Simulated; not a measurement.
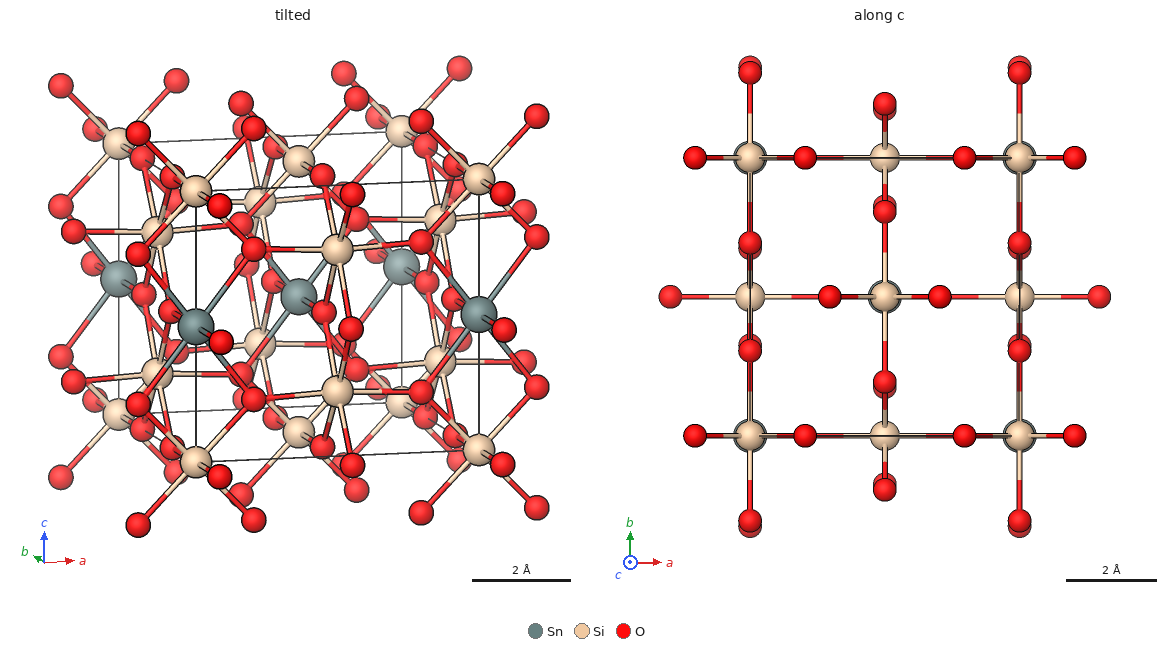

The crystal in a ball-and-stick representation, seen slightly off an axis and along the c axis. One conventional unit cell is framed, with atoms on its boundary repeated. Some atoms of the next cells are drawn as well.

Si$_{3}$SnO$_{8}$, space group Cmmm (No. 65), a = 6.020 Å, b = 6.210 Å, c = 5.647 Å, α = 90.00°, β = 90.00°, γ = 90.00°. The cell started as a structure type filled with these elements by a generator (whether the compound takes this form wasn't checked). Earlier steps of the study may have refined or changed the cell and positions. It was run through an electronic-structure code as a DFT input.

This one geometry was computed with an electronic-structure code (DFT, plane waves, PAW) at five levels of theory: PBE with spin-orbit coupling, r2SCAN, PBE, HSE06 and PBE0. It was relaxed beforehand with r2SCAN.

### Which level gives the highest pressure at this volume, and what does that say about its equilibrium volume?

Highest: PBE with spin-orbit coupling (9.0 GPa) and PBE (9.1 GPa), which points to the largest equilibrium volume. Lowest, with the smallest volume: HSE06 (-1.8 GPa) and PBE0 (-1.9 GPa). Levels within 0.5 GPa of each other can't be told apart.

### How does the band gap change with the level of theory?

PBE: a gap of 3.55 eV, direct; PBE with spin-orbit coupling: a gap of 3.56 eV, direct; r2SCAN: a gap of 4.35 eV, direct; HSE06: a gap of 5.52 eV, direct; PBE0: a gap of 6.27 eV, direct.

### Collect the results in a table.

| level | cutoff (eV) | k-mesh of the run's cell | gap (eV) | pressure (GPa) |
| --- | --- | --- | --- | --- |
| PBE with spin-orbit coupling | 420 | 6×6×4 | 3.56 | 9.0 |
| r2SCAN | 500 | 6×6×4 | 4.35 | 0.0 |
| PBE | 420 | 6×6×4 | 3.55 | 9.1 |
| HSE06 | 420 | 4×4×4 | 5.52 | -1.8 |
| PBE0 | 420 | 4×4×4 | 6.27 | -1.9 |

Gaps are taken on the k-mesh, the band path or extra points of each run.

Cost: 5 timed runs behind this (inputs of 12 atoms) took 6.9 to 56 s of wall time each (median 19 s), on one NVIDIA H100 GPU, with 2 threads of AMD EPYC 7R13 (Zen 3). For example: r2SCAN single point, 6.9 s; PBE band structure, 19 s; HSE06 single point, 52 s; PBE0 single point, 56 s. Each time covers all that its run computed. The hosts were shared with other jobs. The program was a development build.
